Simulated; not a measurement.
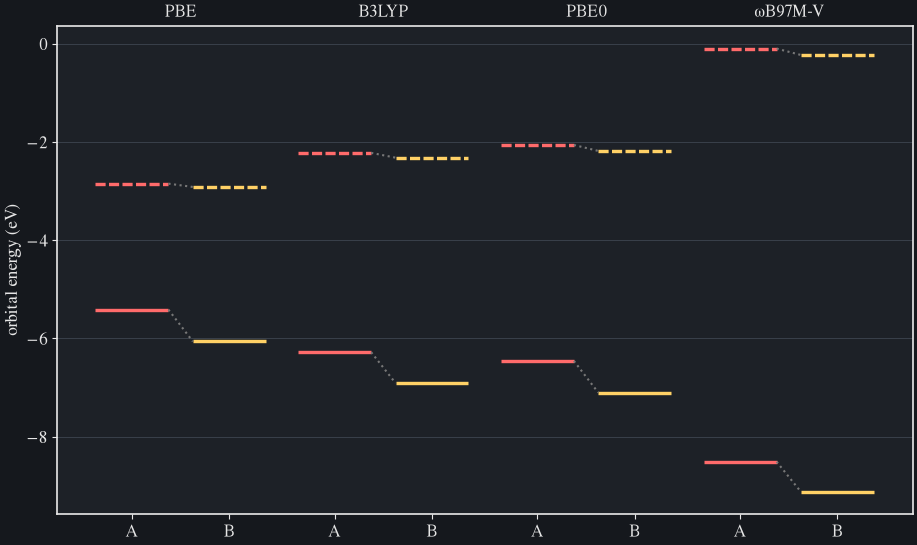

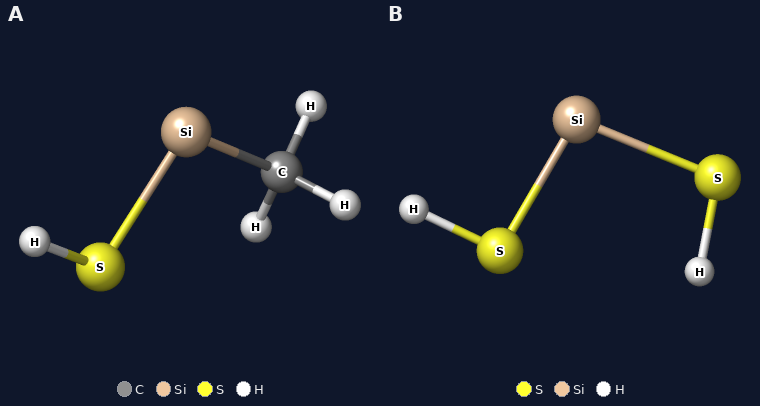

One change: A, CH₄SSi (SMILES C[Si]S), becomes B, SiH₂S₂ (SMILES S[Si]S). CH₃ on Si is replaced by SH. HOMO (solid) and LUMO (dashed) computed in def2-TZVPP at PBE0-D4/def2-TZVP geometries, both minima by their frequencies, gas phase.

Q: What does the change do to HOMO and LUMO?

A: PBE: the HOMO falls by 0.65 eV, the LUMO falls by 0.07 eV, and the separation goes from 2.56 to 3.14 eV. B3LYP: the HOMO falls by 0.63 eV, the LUMO falls by 0.10 eV, and the separation goes from 4.06 to 4.59 eV. PBE0: the HOMO falls by 0.64 eV, the LUMO falls by 0.12 eV, and the separation goes from 4.40 to 4.92 eV. ωB97M-V: the HOMO falls by 0.61 eV, the LUMO falls by 0.13 eV, and the separation goes from 8.41 to 8.89 eV.

Q: Do the functionals agree on the effect?

A: They agree on the direction for both levels; the HOMO shift lies between −0.65 and −0.61 eV and the LUMO shift between −0.13 and −0.07 eV, while the separations themselves differ by up to 5.8 eV between functionals.
